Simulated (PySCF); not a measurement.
## Atomic calculation for Sr²⁵⁺

- system: Sr²⁵⁺, configuration 1s2 2s2 2p6 3s2 3p1, multiplicity 2.
- method: unrestricted PBE, even-tempered 18s12p5d4f, spin-free X2C-1e, Gaussian nucleus (PySCF)

The input:
```python
from pyscf import gto, scf, dft, mp, cc
mol = gto.M(atom="Sr 0 0 0", charge=25, spin=1, symmetry="D2h",
            basis=gto.etbs([(0, 18, 2.7, 2.5), (1, 12, 3.5, 2.5), (2, 5, 15, 2.7), (3, 4, 23, 2.7)]),
            nucmod="G")
mf = dft.UKS(mol, xc="PBE").sfx2c1e()
mf.irrep_nelec = {'Ag': (3, 3), 'B1u': (1, 1), 'B2u': (2, 1), 'B3u': (1, 1)}
mf.kernel()
```

The script is an equivalent of what the driver set up; the driver started from orbitals of its own, so the log can be shorter than this script's would be, and it computed the properties (radii, ⟨L²⟩, response) afterwards. It held the occupations shell by shell, which the script's counts by irreducible representation don't always enforce.

The program's output (extracts):
```
damping factor = 0
level_shift factor = 0
DIIS = <class 'pyscf.scf.diis.CDIIS'>
diis_start_cycle = 1
diis_space = 10
diis_damp = 0
SCF conv_tol = 1e-09
SCF conv_tol_grad = None
number electrons alpha = 7  beta = 6
XC functionals = PBE
    J. P. Perdew, K. Burke, and M. Ernzerhof.,  Phys. Rev. Lett. 77, 3865 (1996)
    J. P. Perdew, K. Burke, and M. Ernzerhof.,  Phys. Rev. Lett. 78, 1396 (1997)
    J. P. Perdew, K. Burke, and M. Ernzerhof.,  Phys. Rev. Lett. 77, 3865 (1996)
    J. P. Perdew, K. Burke, and M. Ernzerhof.,  Phys. Rev. Lett. 78, 1396 (1997)
cycle= 1 E= -2757.69255948991  delta_E= -0.0115  |g|= 0.0208  |ddm|= 0.0446
cycle= 2 E= -2757.69257169009  delta_E= -1.22e-05  |g|= 0.00164  |ddm|= 0.00231
cycle= 3 E= -2757.69257174876  delta_E= -5.87e-08  |g|= 0.000166  |ddm|= 0.000151
cycle= 4 E= -2757.69257174919  delta_E= -4.27e-10  |g|= 4.87e-06  |ddm|= 1.23e-05
converged SCF energy = -2757.69257174919  <S^2> = 0.75050795  2S+1 = 2.0005079
```

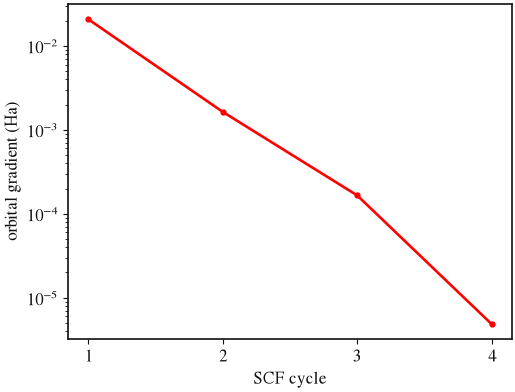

*Convergence: orbital gradient against the SCF cycle.*

The residual falls at every step. It goes from 0.021 to 4.9×10⁻⁶ in 4 steps.

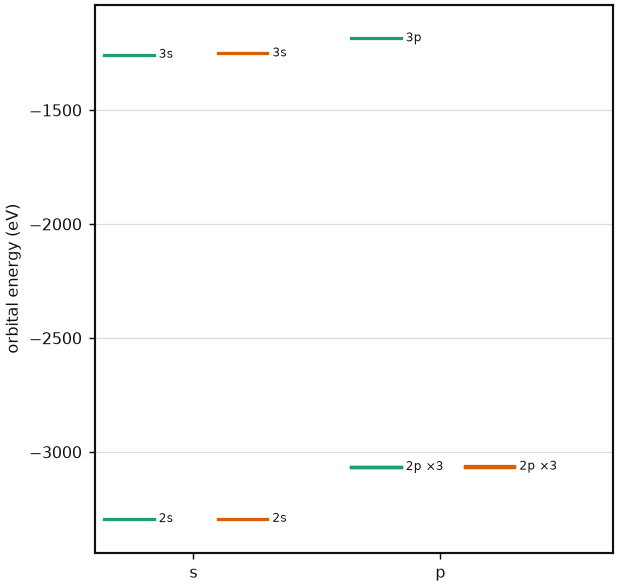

*Orbital energies of the mean field, from the top down to −3294 eV, by angular momentum, α spin at the left of each column and β at the right; ×n counts the orbitals under one label.*

The highest filled orbital is 3p α at −1185 eV, the lowest empty one p α at −1184 eV.

Results in brief:

```
      quantity                      value
       outcome                  converged
  total energy         −2757.6926 hartree
          ⟨S²⟩                      0.751
          ⟨L²⟩                       2.00
SCF iterations                          4
      hardware  1 CPU thread, shared host
```
